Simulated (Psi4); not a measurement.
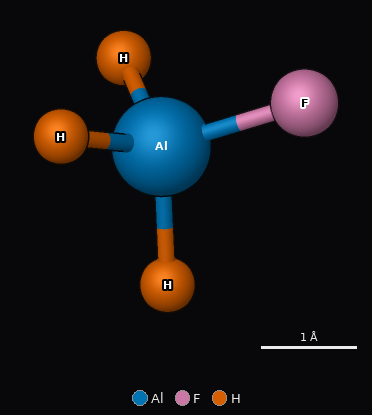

Figure 1. The structure (ball-and-stick view, seen at a tilt). Sticks mark near contacts. Bond lengths as drawn: Al–F 1.69 Å and Al–H 1.54 Å.

**Frequency calculation, with input and output: AlH$_{3}$F (charge −1) (part 1 of 3)**

The run: frequency calculation of AlH$_{3}$F, charge −1. Method and program: SVWN-RPA/STO-3G, RKS (Psi4 1.11).

The geometry was optimised with SVWN-RPA/STO-3G.

**Log**
```
Psi4 1.11 release

gradient() will perform analytic gradient computation.

   => Loading Basis Set <=

    Name: STO-3G
    Role: ORBITAL
    Keyword: BASIS

         ---------------------------------------------------------
                                   SCF
                              RKS Reference
                        1 Threads,   1525 MiB Core
         ---------------------------------------------------------

  ==> Geometry <==

    Molecular point group: c1
    Full point group: C1

    Geometry (in Angstrom), charge = -1, multiplicity = 1:

       Center              X                  Y                   Z               Mass
    ------------   -----------------  -----------------  -----------------  -----------------
         AL          -0.004252442482     0.007196539310    -0.621828682909    26.981538530000
         F            0.007274557518    -0.012320460690     1.064316317091    18.998403162730
         H            1.446125557518     0.017970539310    -1.148266682909     1.007825032230
         H           -0.738729442482     1.269759539310    -1.119144682909     1.007825032230
         H           -0.730681442482    -1.248144460690    -1.148276682909     1.007825032230

  Running in c1 symmetry.

  Rotational constants: A =      2.63777  B =      0.43142  C =      0.43141 [cm^-1]
  Rotational constants: A =  79078.46166  B =  12933.61199  C =  12933.44986 [MHz]
  Nuclear repulsion =   56.134450778229272

  Charge       = -1
  Multiplicity = 1
  Electrons    = 26
  Nalpha       = 13
  Nbeta        = 13

  ==> Algorithm <==

  SCF Algorithm Type is DF.
  DIIS enabled.
  MOM disabled.
  Fractional occupation disabled.
  Guess Type is SAD.
  Energy threshold   = 1.00e-08
  Density threshold  = 1.00e-08
  Integral threshold = 1.00e-12

  ==> Primary Basis <==

  Basis Set: STO-3G
    Blend: STO-3G
    Number of shells: 11
    Number of basis functions: 17
    Number of Cartesian functions: 17
    Spherical Harmonics?: true
    Max angular momentum: 1

  ==> DFT Potential <==

   => LibXC <=

    Version 7.1.2

   => Composite Functional: SVWN <=

    Slater exchange
    Vosko, Wilk & Nusair (VWN5_RPA)

    Deriv               =              1
    GGA                 =          FALSE
    Meta                =          FALSE

    Exchange Hybrid     =          FALSE
    MP2 Hybrid          =          FALSE

   => Exchange Functionals <=

    1.0000         XC_LDA_X

   => Correlation Functionals <=

    1.0000   XC_LDA_C_VWN_RPA

   => LibXC Density Thresholds  <==

    XC_LDA_C_VWN_RPA:  1.00E-15
    XC_LDA_X:  1.00E-15

   => Molecular Quadrature <=

    Radial Scheme          =       TREUTLER
    Pruning Scheme         =           NONE
    Nuclear Scheme         =       TREUTLER

    Blocking Scheme        =         OCTREE
    BS radius alpha        =              1
    Pruning alpha          =              1
    Radial Points          =             75
    Spherical Points       =            302
    Total Points           =         107687
    Total Blocks           =            875
    Max Points             =            256
    Max Functions          =             17
    Weights Tolerance      =       1.00E-15

   => Loading Basis Set <=

    Name: (STO-3G AUX)
    Role: JKFIT
    Keyword: DF_BASIS_SCF

  ==> Integral Setup <==

  DFHelper Memory: AOs need 0.001 GiB; user supplied 1.106 GiB.
  SCF_SUBTYPE=INCORE selected. In-core MEM_DF algorithm will be used.
  Using in-core AOs.

  ==> MemDFJK: Density-Fitted J/K Matrices <==

    J tasked:                   Yes
    K tasked:                    No
    wK tasked:                   No
    Memory [MiB]:              1132
    Algorithm:                 Core
    Schwarz Cutoff:           1E-12
    Mask sparsity (%):       0.6920
    Fitting Condition:        1E-10

   => Auxiliary Basis Set <=

  Basis Set: (STO-3G AUX)
    Blend: DEF2-UNIVERSAL-JKFIT
    Number of shells: 81
    Number of basis functions: 259
    Number of Cartesian functions: 308
    Spherical Harmonics?: true
    Max angular momentum: 4

  Cached 100.0% of DFT collocation blocks in 0.012 [GiB].

  Minimum eigenvalue in the overlap matrix is 3.1699672043E-01.
  Reciprocal condition number of the overlap matrix is 1.7046107296E-01.
    Using symmetric orthogonalization.

  ==> Pre-Iterations <==

  SCF Guess: Superposition of Atomic Densities via on-the-fly atomic UHF (no occupation information).

   -------------------------
    Irrep   Nso     Nmo
   -------------------------
     A         17      17
   -------------------------
    Total      17      17
   -------------------------

  ==> Iterations <==

                           Total Energy        Delta E     RMS |[F,P]|

   @DF-RKS iter SAD:  -337.36010370862709   -3.37360e+02   0.00000e+00
   @DF-RKS iter   1:  -338.27445876040753   -9.14355e-01   1.39955e-02 ADIIS/DIIS
   @DF-RKS iter   2:  -338.25868453046195    1.57742e-02   1.72036e-02 ADIIS/DIIS
   @DF-RKS iter   3:  -338.31605483217254   -5.73703e-02   1.82084e-03 ADIIS/DIIS
   @DF-RKS iter   4:  -338.31688953475572   -8.34703e-04   2.78519e-04 ADIIS/DIIS
   @DF-RKS iter   5:  -338.31690858565685   -1.90509e-05   1.73488e-05 DIIS
   @DF-RKS iter   6:  -338.31690866027662   -7.46198e-08   2.64937e-07 DIIS
   @DF-RKS iter   7:  -338.31690866029425   -1.76215e-11   2.15412e-08 DIIS
   @DF-RKS iter   8:  -338.31690866029453   -2.84217e-13   9.66489e-10 DIIS
  Energy and wave function converged.

  ==> Post-Iterations <==

   Electrons on quadrature grid:
      Ntotal   =   25.9999618244 ; deviation = -3.818e-05

    Orbital Energies [Eh]
    ---------------------

    Doubly Occupied:

       1A    -54.113344     2A    -23.286673     3A     -3.348719
       4A     -1.924831     5A     -1.921774     6A     -1.921774
       7A     -0.567507     8A     -0.014921     9A      0.111432
      10A      0.111441    11A      0.137030    12A      0.223062
      13A      0.223065

    Virtual:

      14A      0.611925    15A      0.676182    16A      0.712268
      17A      0.712306

    Final Occupation by Irrep:
              A
    DOCC [    13 ]
    NA   [    13 ]
    NB   [    13 ]

  @DF-RKS Final Energy:  -338.31690866029453

   => Energetics <=

    Nuclear Repulsion Energy =             56.1344507782292723
    One-Electron Energy =                -595.9586916381661013
    Two-Electron Energy =                 231.1925614099144468
    DFT Exchange-Correlation Energy =     -29.6852292102721300
    Empirical Dispersion Energy =           0.0000000000000000
    VV10 Nonlocal Energy =                  0.0000000000000000
    Total Energy =                       -338.3169086602945299

Computation Completed

Properties will be evaluated at   0.000000,   0.000000,   0.000000 [a0]

Properties computed using the SCF density matrix

 Multipole Moments:

 ------------------------------------------------------------------------------------
     Multipole            Electronic (a.u.)      Nuclear  (a.u.)        Total (a.u.)
 ------------------------------------------------------------------------------------

 L = 1.  Multiply by 2.5417464519 to convert [e a0] to [Debye]
 Dipole X            :          0.0316709           -0.0247480            0.0069230
 Dipole Y            :         -0.0539577            0.0420587           -0.0118990
 Dipole Z            :          4.6531454           -3.6294346            1.0237108
 Magnitude           :                                                    1.0238034

 ------------------------------------------------------------------------------------

	total time  =          1 seconds =       0.02 minutes

         ------------------------------------------------------------
                                   SCF GRAD
         ------------------------------------------------------------

  ==> Geometry <==

    Molecular point group: c1
    Full point group: C1

    Geometry (in Angstrom), charge = -1, multiplicity = 1:

       Center              X                  Y                   Z               Mass
    ------------   -----------------  -----------------  -----------------  -----------------
         AL          -0.004252442482     0.007196539310    -0.621828682909    26.981538530000
         F            0.007274557518    -0.012320460690     1.064316317091    18.998403162730
         H            1.446125557518     0.017970539310    -1.148266682909     1.007825032230
         H           -0.738729442482     1.269759539310    -1.119144682909     1.007825032230
         H           -0.730681442482    -1.248144460690    -1.148276682909     1.007825032230

  Nuclear repulsion =   56.134450778229272

  ==> Basis Set <==

  Basis Set: STO-3G
    Blend: STO-3G
    Number of shells: 11
    Number of basis functions: 17
    Number of Cartesian functions: 17
    Spherical Harmonics?: true
    Max angular momentum: 1

  ==> DFJKGrad: Density-Fitted SCF Gradients <==

    Gradient:                    1
    J tasked:                  Yes
    K tasked:                   No
    wK tasked:                  No
    Integrals threads:           1
    Memory [MiB]:             1144
    Schwarz Cutoff:          1E-12
    Fitting Condition:       1E-10

   => Auxiliary Basis Set <=

  Basis Set: (STO-3G AUX)
    Blend: DEF2-UNIVERSAL-JKFIT
    Number of shells: 81
    Number of basis functions: 259
    Number of Cartesian functions: 308
    Spherical Harmonics?: true
    Max angular momentum: 4

  ==> DFT Potential <==

   => LibXC <=

    Version 7.1.2

   => Composite Functional: SVWN <=

    Slater exchange
    Vosko, Wilk & Nusair (VWN5_RPA)

    Deriv               =              1
    GGA                 =          FALSE
    Meta                =          FALSE

    Exchange Hybrid     =          FALSE
    MP2 Hybrid          =          FALSE

   => Exchange Functionals <=

    1.0000         XC_LDA_X

   => Correlation Functionals <=

    1.0000   XC_LDA_C_VWN_RPA

   => LibXC Density Thresholds  <==

    XC_LDA_C_VWN_RPA:  1.00E-15
    XC_LDA_X:  1.00E-15

   => Molecular Quadrature <=

    Radial Scheme          =       TREUTLER
    Pruning Scheme         =           NONE
    Nuclear Scheme         =       TREUTLER

    Blocking Scheme        =         OCTREE
    BS radius alpha        =              1
    Pruning alpha          =              1
    Radial Points          =             75
    Spherical Points       =            302
    Total Points           =         107687
    Total Blocks           =            875
    Max Points             =            256
    Max Functions          =             17
    Weights Tolerance      =       1.00E-15

  -Total Gradient:
     Atom            X                  Y                   Z
    ------   -----------------  -----------------  -----------------
       1       -0.000010066579    -0.000010939675    -0.000044030726
       2        0.000007453219    -0.000001372443     0.000012706985
       3        0.000027454099     0.000003344473    -0.000026731023
       4       -0.000027605728     0.000014445006    -0.000034532909
       5       -0.000005993499    -0.000003383333    -0.000048438962

	total time  =          0 seconds =       0.00 minutes

  Based on options and gradient (rms=2.37E-05), recommend projecting translations and projecting rotations.
hessian() will perform analytic frequency computation.

   => Loading Basis Set <=

    Name: STO-3G
    Role: ORBITAL
    Keyword: BASIS

         ---------------------------------------------------------
                                   SCF
                              RKS Reference
                        1 Threads,   1525 MiB Core
         ---------------------------------------------------------

  ==> Geometry <==

    Molecular point group: c1
    Full point group: C1

    Geometry (in Angstrom), charge = -1, multiplicity = 1:

       Center              X                  Y                   Z               Mass
    ------------   -----------------  -----------------  -----------------  -----------------
         AL          -0.004252442482     0.007196539310    -0.621828682909    26.981538530000
         F            0.007274557518    -0.012320460690     1.064316317091    18.998403162730
         H            1.446125557518     0.017970539310    -1.148266682909     1.007825032230
         H           -0.738729442482     1.269759539310    -1.119144682909     1.007825032230
         H           -0.730681442482    -1.248144460690    -1.148276682909     1.007825032230

  Running in c1 symmetry.

  Rotational constants: A =      2.63777  B =      0.43142  C =      0.43141 [cm^-1]
  Rotational constants: A =  79078.46166  B =  12933.61199  C =  12933.44986 [MHz]
  Nuclear repulsion =   56.134450778229272

  Charge       = -1
  Multiplicity = 1
  Electrons    = 26
  Nalpha       = 13
  Nbeta        = 13

  ==> Algorithm <==

  SCF Algorithm Type is DF.
  DIIS enabled.
  MOM disabled.
  Fractional occupation disabled.
  Guess Type is SAD.
  Energy threshold   = 1.00e-08
  Density threshold  = 1.00e-08
  Integral threshold = 1.00e-12

  ==> Primary Basis <==

  Basis Set: STO-3G
    Blend: STO-3G
    Number of shells: 11
    Number of basis functions: 17
    Number of Cartesian functions: 17
    Spherical Harmonics?: true
    Max angular momentum: 1

  ==> DFT Potential <==

   => LibXC <=

    Version 7.1.2

   => Composite Functional: SVWN <=

    Slater exchange
    Vosko, Wilk & Nusair (VWN5_RPA)

    Deriv               =              1
    GGA                 =          FALSE
    Meta                =          FALSE

    Exchange Hybrid     =          FALSE
    MP2 Hybrid          =          FALSE

   => Exchange Functionals <=

    1.0000         XC_LDA_X

   => Correlation Functionals <=

    1.0000   XC_LDA_C_VWN_RPA

   => LibXC Density Thresholds  <==

    XC_LDA_C_VWN_RPA:  1.00E-15
    XC_LDA_X:  1.00E-15

   => Molecular Quadrature <=
```

Cost: the Psi4 run behind this (5 atoms in its input) needed 7.2 s (wall time) on one thread of Intel Xeon Platinum 8488C (Sapphire Rapids). Command: `psi4 job.inp job.out -n 1`. The host was shared with other jobs.
